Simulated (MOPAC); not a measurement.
# Geometry relaxation of BSiH4ClO (part 1 of 2)

BSiH4ClO, SMILES OB([SiH3])Cl, computed with PM6-D3H4X, closed shell, dispersion D3H4X (MOPAC 23.2.5).

The atoms were displaced at random from an optimised geometry.

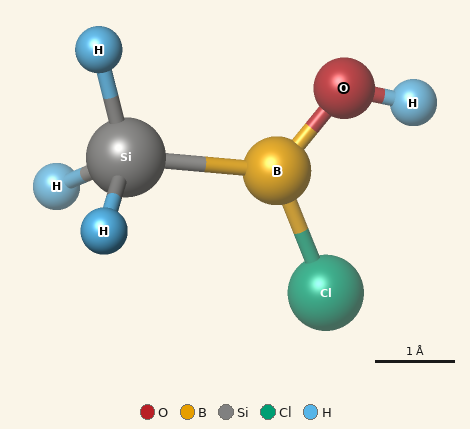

Fig. 1: The input geometry (ball-and-stick view, seen at a tilt).

Summary:

```tsv
quantity	value
outcome	converged
total energy	−26.813521 hartree
dispersion energy	0.002738 hartree
heat of formation	−71.40 kcal/mol
basis functions	30
largest force	0.000 eV/Å
HOMO	−9.57 eV
LUMO	−0.77 eV
dipole moment	1.67 D
hardware	1 thread of Intel Xeon @ 2.50GHz (Skylake/Cascade Lake), 64 GiB of memory available, shared host
peak memory	0.091 GiB
```

Notes:

MOPAC's energies along a path are heats of formation.

The input (run.mop):
```
PM6-D3H4X EF GRADIENTS DISP CYCLES=300 GNORM=0.02 BONDS AUX(PRECISION=6) THREADS=1
job BClH4OSi
OB([SiH3])Cl
O     -0.445014 1     1.553560 1    -0.902437 1
B     -0.130522 1     0.242760 1    -0.751619 1
Si     0.256069 1    -0.560309 1     1.042947 1
Cl    -0.061195 1    -0.759641 1    -2.199321 1
H     -0.620583 1     1.830175 1    -1.789093 1
H      0.156885 1     0.426940 1     2.141077 1
H      1.662206 1    -1.118489 1     1.053163 1
H     -0.684526 1    -1.663866 1     1.314689 1
```

Launched with:
```bash
mopac run.mop
```

Output:
```
MOPAC v23.2.5
PM6-D3H4X CALCULATION RESULTS

 *  PM6-D3H4   - CORRECT DISPERSION AND HYDROGEN BOND TERMS USING THE D3H4 METHOD
 *  EF         - USE EF ROUTINE FOR MINIMUM SEARCH
 *  THREADS=1  - MULTI-THREADING NOT USED
 *  CYCLES=    - DO A MAXIMUM OF 300 STEPS
 *  GNORM      - EXIT WHEN GRADIENT NORM DROPS BELOW 0.020
 *  AUX        - OUTPUT AUXILIARY INFORMATION
 *  GRADIENTS  - ALL GRADIENTS TO BE PRINTED
 *  DISP       - PRINT DISPERSION AND HYDROGEN BOND ENERGIES
 *  BONDS      - FINAL BOND-ORDER MATRIX TO BE PRINTED
PM6-D3H4X EF GRADIENTS DISP CYCLES=300 GNORM=0.02 BONDS AUX(PRECISION=6) THREADS=1
 job BClH4OSi
 OB([SiH3])Cl
   ATOM   CHEMICAL          X               Y               Z
  NUMBER   SYMBOL      (ANGSTROMS)     (ANGSTROMS)     (ANGSTROMS)

     1       O         -0.44501400  *   1.55356000  *  -0.90243700  *
     2       B         -0.13052200  *   0.24276000  *  -0.75161900  *
     3      Si          0.25606900  *  -0.56030900  *   1.04294700  *
     4      Cl         -0.06119500  *  -0.75964100  *  -2.19932100  *
     5       H         -0.62058300  *   1.83017500  *  -1.78909300  *
     6       H          0.15688500  *   0.42694000  *   2.14107700  *
     7       H          1.66220600  *  -1.11848900  *   1.05316300  *
     8       H         -0.68452600  *  -1.66386600  *   1.31468900  *

          CARTESIAN COORDINATES

    NO.       ATOM           X           Y           Z

     1         O         -0.4450      1.5536     -0.9024
     2         B         -0.1305      0.2428     -0.7516
     3        Si          0.2561     -0.5603      1.0429
     4        Cl         -0.0612     -0.7596     -2.1993
     5         H         -0.6206      1.8302     -1.7891
     6         H          0.1569      0.4269      2.1411
     7         H          1.6622     -1.1185      1.0532
     8         H         -0.6845     -1.6639      1.3147

           Empirical Formula: H4 O B Si Cl  =     8 atoms

      MOLECULAR POINT GROUP   :   Cs

      RHF CALCULATION, NO. OF DOUBLY OCCUPIED LEVELS = 12

          Geometry optimization using EF

          DIAGONAL MATRIX USED AS START HESSIAN
```

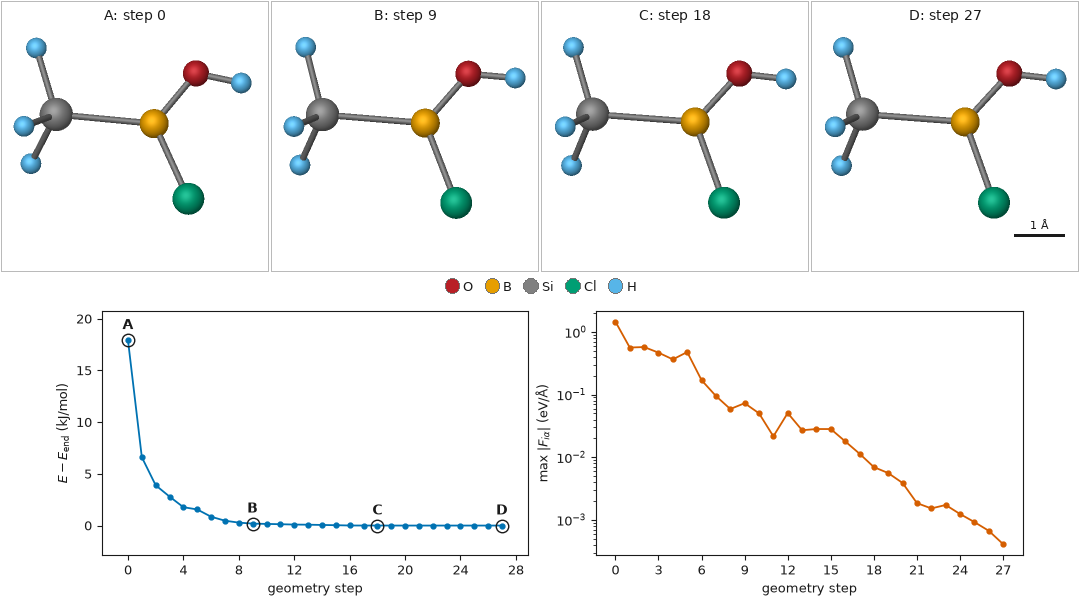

Fig. 2: Frames of the relaxation (ball-and-stick view, seen at a tilt) above the curves, on which the letters mark them (steps are counted from 0).

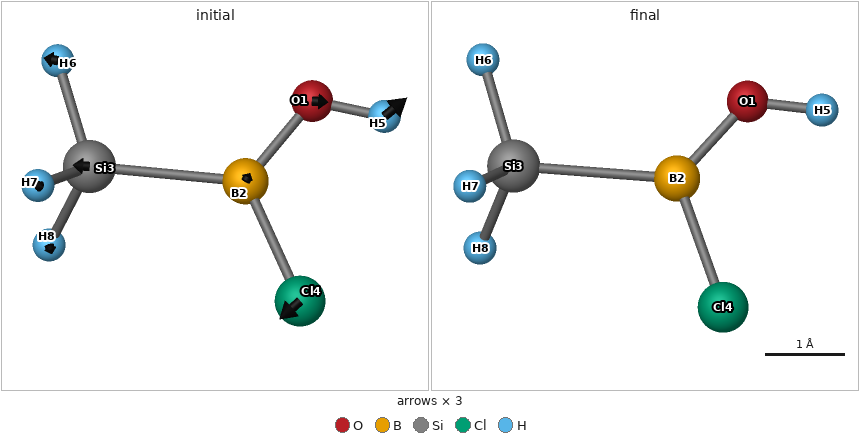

Fig. 3: Before (left) and after (right) the relaxation, at one scale (ball-and-stick view, seen at a tilt). The black arrows give the displacements, magnified 3 times. The atom that moves furthest after the best rigid fit is H5 (0.13 Å). Largest moves by element: H 0.13 Å, Cl 0.12 Å, Si 0.07 Å, O 0.07 Å, B 0.04 Å. Among the contacts that change: B2–Si3 2.004 → 2.093 Å, B2–Cl4 1.762 → 1.828 Å, Si3–H7 1.513 → 1.489 Å, O1–H5 0.945 → 0.957 Å. Among the angles that change: B2–O1–H5 115.5° → 123.6°, Si3–B2–Cl4 120.0° → 114.3°, O1–B2–Si3 122.1° → 126.0°. The energy falls by 17.9 kJ/mol in 27 geometry steps. Largest force component: 1.5 eV/Å at the start, 0.00041 eV/Å at the end. (Atoms are counted from 1 in the order of the input.)

```
 CYCLE:     1 TIME:   0.016 TIME LEFT:  2.00D  GRAD.:    68.370 HEAT: -67.11732
 CYCLE:     2 TIME:   0.008 TIME LEFT:  2.00D  GRAD.:    30.684 HEAT: -69.82197
 CYCLE:     3 TIME:   0.004 TIME LEFT:  2.00D  GRAD.:    27.000 HEAT: -70.47074
 CYCLE:     4 TIME:   0.004 TIME LEFT:  2.00D  GRAD.:    23.119 HEAT: -70.73253
 CYCLE:     5 TIME:   0.004 TIME LEFT:  2.00D  GRAD.:    16.903 HEAT: -70.97767
 CYCLE:     6 TIME:   0.004 TIME LEFT:  2.00D  GRAD.:    20.181 HEAT: -71.03031
 CYCLE:     7 TIME:   0.004 TIME LEFT:  2.00D  GRAD.:     9.279 HEAT: -71.19821
 CYCLE:     8 TIME:   0.004 TIME LEFT:  2.00D  GRAD.:     4.179 HEAT: -71.29002
 CYCLE:     9 TIME:   0.004 TIME LEFT:  2.00D  GRAD.:     2.572 HEAT: -71.33452
 CYCLE:    10 TIME:   0.004 TIME LEFT:  2.00D  GRAD.:     2.857 HEAT: -71.35753
 CYCLE:    11 TIME:   0.004 TIME LEFT:  2.00D  GRAD.:     2.160 HEAT: -71.36445
 CYCLE:    12 TIME:   0.004 TIME LEFT:  2.00D  GRAD.:     1.306 HEAT: -71.37123
 CYCLE:    13 TIME:   0.008 TIME LEFT:  2.00D  GRAD.:     1.812 HEAT: -71.37931
 CYCLE:    14 TIME:   0.004 TIME LEFT:  2.00D  GRAD.:     1.167 HEAT: -71.38239
 CYCLE:    15 TIME:   0.004 TIME LEFT:  2.00D  GRAD.:     1.083 HEAT: -71.38848
 CYCLE:    16 TIME:   0.004 TIME LEFT:  2.00D  GRAD.:     1.266 HEAT: -71.39402
 CYCLE:    17 TIME:   0.008 TIME LEFT:  2.00D  GRAD.:     0.721 HEAT: -71.40090
 CYCLE:    18 TIME:   0.004 TIME LEFT:  2.00D  GRAD.:     0.386 HEAT: -71.40171
 CYCLE:    19 TIME:   0.004 TIME LEFT:  2.00D  GRAD.:     0.266 HEAT: -71.40202
 CYCLE:    20 TIME:   0.004 TIME LEFT:  2.00D  GRAD.:     0.243 HEAT: -71.40221
 CYCLE:    21 TIME:   0.004 TIME LEFT:  2.00D  GRAD.:     0.156 HEAT: -71.40230
 CYCLE:    22 TIME:   0.004 TIME LEFT:  2.00D  GRAD.:     0.077 HEAT: -71.40233
 CYCLE:    23 TIME:   0.004 TIME LEFT:  2.00D  GRAD.:     0.064 HEAT: -71.40233
 CYCLE:    24 TIME:   0.004 TIME LEFT:  2.00D  GRAD.:     0.060 HEAT: -71.40234
 CYCLE:    25 TIME:   0.004 TIME LEFT:  2.00D  GRAD.:     0.045 HEAT: -71.40235
 CYCLE:    26 TIME:   0.008 TIME LEFT:  2.00D  GRAD.:     0.030 HEAT: -71.40235
 CYCLE:    27 TIME:   0.004 TIME LEFT:  2.00D  GRAD.:     0.023 HEAT: -71.40235
 CYCLE:    28 TIME:   0.004 TIME LEFT:  2.00D  GRAD.:     0.019 HEAT: -71.40235

     GRADIENT =  0.01897 IS LESS THAN CUTOFF =  0.02000

 -------------------------------------------------------------------------------
 PM6-D3H4X EF GRADIENTS DISP CYCLES=300 GNORM=0.02 BONDS AUX(PRECISION=6) THREADS=1
 job BClH4OSi
 OB([SiH3])Cl

     GEOMETRY OPTIMISED USING EIGENVECTOR FOLLOWING (EF).
     SCF FIELD WAS ACHIEVED

                              PM6-D3H4X CALCULATION

          FINAL HEAT OF FORMATION =        -71.40235 KCAL/MOL =    -298.74743 KJ/MOL

          TOTAL ENERGY            =     -16825.73830 KCAL/MOL = ELECTRONIC ENERGY + CORE-CORE REPULSION
          ENERGY OF ATOMS         =      16752.36716 KCAL/MOL
                              SUM =        -73.37114 KCAL/MOL
          DISPERSION ENERGY       =          1.71787 KCAL/MOL
          H - H CORRECTION ENERGY =          0.25092 KCAL/MOL
                              SUM =        -71.40235 KCAL/MOL = FINAL HEAT OF FORMATION

          TOTAL ENERGY            =       -729.63307 EV
          ELECTRONIC ENERGY       =      -1864.93328 EV
          CORE-CORE REPULSION     =       1135.30021 EV
          COSMO AREA              =        129.16 SQUARE ANGSTROMS
          COSMO VOLUME            =        119.18 CUBIC ANGSTROMS

          GRADIENT NORM           =          0.01897          =       0.00671 PER ATOM
          IONIZATION POTENTIAL    =          9.569117 EV
          HOMO LUMO ENERGIES (EV) =         -9.569 -0.773
          NO. OF FILLED LEVELS    =         12
          MOLECULAR WEIGHT        =         94.3795         POINT GROUP:  Cs

          MOLECULAR DIMENSIONS (Angstroms)

            Atom       Atom       Distance
            H     8    H     5     4.79377
            H     6   Cl     4     4.15393
            H     7    H     5     2.35524

          SCF CALCULATIONS        =         30

          WALL-CLOCK TIME         =      0.145 SECONDS
          COMPUTATION TIME        =      0.115 SECONDS

       FINAL  POINT  AND  DERIVATIVES

   PARAMETER     ATOM    TYPE            VALUE        GRADIENT
      1          1  O    CARTESIAN X    -0.463922      0.005517  KCAL/ANGSTROM
      2          1  O    CARTESIAN Y     1.614358      0.000785  KCAL/ANGSTROM
      3          1  O    CARTESIAN Z    -0.945847      0.000076  KCAL/ANGSTROM
      4          2  B    CARTESIAN X    -0.143903      0.002157  KCAL/ANGSTROM
      5          2  B    CARTESIAN Y     0.310649     -0.000504  KCAL/ANGSTROM
      6          2  B    CARTESIAN Z    -0.754929      0.000011  KCAL/ANGSTROM
      7          3 Si    CARTESIAN X     0.275852      0.009448  KCAL/ANGSTROM
      8          3 Si    CARTESIAN Y    -0.597203      0.001426  KCAL/ANGSTROM
      9          3 Si    CARTESIAN Z     1.083473     -0.001665  KCAL/ANGSTROM
     10          4 Cl    CARTESIAN X    -0.050352     -0.003424  KCAL/ANGSTROM
     11          4 Cl    CARTESIAN Y    -0.818454     -0.001269  KCAL/ANGSTROM
     12          4 Cl    CARTESIAN Z    -2.189947      0.001001  KCAL/ANGSTROM
     13          5  H    CARTESIAN X    -0.649627     -0.007801  KCAL/ANGSTROM
     14          5  H    CARTESIAN Y     1.994477     -0.001529  KCAL/ANGSTROM
     15          5  H    CARTESIAN Z    -1.804300     -0.001986  KCAL/ANGSTROM
     16          6  H    CARTESIAN X     0.157126     -0.009446  KCAL/ANGSTROM
     17          6  H    CARTESIAN Y     0.381690     -0.002682  KCAL/ANGSTROM
     18          6  H    CARTESIAN Z     2.198232     -0.002019  KCAL/ANGSTROM
     19          7  H    CARTESIAN X     1.666582     -0.000115  KCAL/ANGSTROM
     20          7  H    CARTESIAN Y    -1.121296      0.004066  KCAL/ANGSTROM
     21          7  H    CARTESIAN Z     0.991743      0.004182  KCAL/ANGSTROM
     22          8  H    CARTESIAN X    -0.709679      0.003666  KCAL/ANGSTROM
     23          8  H    CARTESIAN Y    -1.701114     -0.000294  KCAL/ANGSTROM
     24          8  H    CARTESIAN Z     1.248436      0.000399  KCAL/ANGSTROM

   ATOM   CHEMICAL          X               Y               Z
  NUMBER   SYMBOL      (ANGSTROMS)     (ANGSTROMS)     (ANGSTROMS)

     1       O         -0.46392170  *   1.61435751  *  -0.94584739  *
     2       B         -0.14390269  *   0.31064945  *  -0.75492885  *
     3      Si          0.27585159  *  -0.59720266  *   1.08347274  *
     4      Cl         -0.05035239  *  -0.81845366  *  -2.18994710  *
     5       H         -0.64962683  *   1.99447729  *  -1.80430009  *
     6       H          0.15712588  *   0.38169024  *   2.19823211  *
     7       H          1.66658185  *  -1.12129577  *   0.99174275  *
     8       H         -0.70967911  *  -1.70111390  *   1.24843608  *

                             CARTESIAN COORDINATES

   1    O       -0.463921701     1.614357513    -0.945847388
   2    B       -0.143902688     0.310649453    -0.754928847
   3   Si        0.275851587    -0.597202658     1.083472739
   4   Cl       -0.050352391    -0.818453662    -2.189947096
   5    H       -0.649626828     1.994477294    -1.804300091
   6    H        0.157125882     0.381690236     2.198232109
   7    H        1.666581850    -1.121295767     0.991742746
   8    H       -0.709679111    -1.701113902     1.248436077

           Empirical Formula: H4 O B Si Cl  =     8 atoms

      MOLECULAR POINT GROUP   :   Cs

                  EIGENVALUES
 -30.97586 -26.14477 -20.81999 -18.87422 -16.51689 -14.21701 -13.56317 -11.96504
 -11.95173 -11.25140 -11.18609  -9.56912  -0.77265  -0.11715   0.60030   0.78307
   0.90819   1.26484   1.73297   2.00840   2.99775   3.61018   4.30176   4.30551
   5.03438  90.85991  90.96570  90.99265  91.39748  91.39948

              NET ATOMIC CHARGES AND DIPOLE CONTRIBUTIONS

  ATOM NO.   TYPE          CHARGE      No. of ELECS.   s-Pop       p-Pop       d-Pop
    1          O          -0.475531        6.4755     1.70089     4.77464
    2          B           0.180765        2.8192     1.16658     1.65266
    3         Si           0.259852        3.7401     1.25363     2.02732     0.45919
    4         Cl          -0.301545        7.3015     1.99343     5.30547     0.00265
    5          H           0.339982        0.6600     0.66002
    6          H          -0.004360        1.0044     1.00436
    7          H           0.000342        0.9997     0.99966
    8          H           0.000496        0.9995     0.99950
 DIPOLE           X         Y         Z       TOTAL
 POINT-CHG.     0.289     0.266     3.041     3.066
 HYBRID        -0.393     0.821    -1.783     2.002
 SUM           -0.104     1.086     1.258     1.665

          ATOMIC ORBITAL ELECTRON POPULATIONS

     Atom    s        px        py        pz      x^2-y^2     xz        z^2       yz        xy
    1  O   1.70089   1.75088   1.50574   1.51802
    2  B   1.16658   0.33072   0.59810   0.72383
    3 Si   1.25363   0.73769   0.69405   0.59559   0.07146   0.01253   0.10597   0.13628   0.13296
    4 Cl   1.99343   1.91772   1.74010   1.64765   0.00053   0.00021   0.00075   0.00093   0.00023
    5  H   0.66002
    6  H   1.00436
    7  H   0.99966
    8  H   0.99950

          BONDING CONTRIBUTION OF EACH M.O.

  1.2725  0.1076  1.7019  1.6769  1.1602  0.8933  0.9575  1.9428  1.9036  0.5685
  0.3292  1.5591 -1.5027 -0.8208 -0.6634 -0.6150 -0.2626 -0.2796 -0.2265 -1.3421
 -1.7339 -1.5219 -1.6806 -1.6744 -1.7414 -0.0042 -0.0009 -0.0027 -0.0001 -0.0002

            (VALENCIES)   BOND ORDERS

     1  O     (2.201)     2  B 1.267     5  H 0.850     4 Cl 0.064     3 Si 0.014

     2  B     (3.111)     1  O 1.267     4 Cl 0.930     3 Si 0.864     7  H 0.013     8  H 0.013     6  H 0.012
                          5  H 0.012

     3 Si     (3.827)     7  H 0.965     8  H 0.966     6  H 0.964     2  B 0.864     4 Cl 0.040     5  H 0.014
                          1  O 0.014

     4 Cl     (1.050)     2  B 0.930     1  O 0.064     3 Si 0.040

     5  H     (0.884)     1  O 0.850     3 Si 0.014     2  B 0.012

     6  H     (1.000)     3 Si 0.964     2  B 0.012

     7  H     (1.000)     3 Si 0.965     2  B 0.013

     8  H     (1.000)     3 Si 0.966     2  B 0.013

 *                    *
 * JOB ENDED NORMALLY *
 *                    *

 TOTAL JOB TIME:             0.15 SECONDS

 == MOPAC DONE ==
```

Trajectory as extended XYZ (Å, eV, eV/Å), 26 of the 28 frames kept, from step=0 to step=27:
```
8
Properties=species:S:1:pos:R:3:forces:R:3 step=0 energy=-2.91048
O    -0.4450    1.5536   -0.9024   -0.1789   0.8842   0.4222
B    -0.1305    0.2428   -0.7516   -0.0587   0.4247   0.2819
Si    0.2561   -0.5603    1.0429    0.8372  -0.7551   1.2062
Cl   -0.0612   -0.7596   -2.1993    0.1887  -1.4651  -1.2578
H    -0.6206    1.8302   -1.7891   -0.2048   0.7147  -0.4820
H     0.1569    0.4269    2.1411   -0.0635   0.2038   0.0466
H     1.6622   -1.1185    1.0532   -0.2828   0.1542  -0.1413
H    -0.6845   -1.6639    1.3147   -0.2371  -0.1616  -0.0759
8
Properties=species:S:1:pos:R:3:forces:R:3 step=1 energy=-3.02777
O    -0.4512    1.5861   -0.8881    0.0038  -0.3613  -0.4887
B    -0.1339    0.2613   -0.7411   -0.0411   0.0672  -0.3174
Si    0.2657   -0.5688    1.0949    0.4657  -0.5649  -0.0090
Cl   -0.0607   -0.7901   -2.2560   -0.0029   0.1617   0.3622
H    -0.6248    1.8519   -1.8114   -0.0804   0.4482   0.0705
H     0.1546    0.4352    2.1426   -0.0692   0.3874   0.3668
H     1.6564   -1.1117    1.0474   -0.0379   0.0519  -0.0222
H    -0.6896   -1.6660    1.3112   -0.2380  -0.1901   0.0377
8
Properties=species:S:1:pos:R:3:forces:R:3 step=2 energy=-3.05590
O    -0.4561    1.5895   -0.9202    0.0048  -0.0556   0.0036
B    -0.1378    0.2759   -0.7659    0.1190  -0.3199   0.4801
Si    0.2768   -0.5961    1.1198   -0.0838   0.5753  -0.2070
Cl   -0.0622   -0.7838   -2.2488    0.0351  -0.1612  -0.0074
H    -0.6288    1.8821   -1.8116   -0.1404   0.5090  -0.2652
H     0.1516    0.4546    2.1839    0.0101  -0.1625  -0.1090
H     1.6528   -1.1061    1.0415    0.2851  -0.1236   0.0218
H    -0.6970   -1.6754    1.3112   -0.2297  -0.2615   0.0830
```
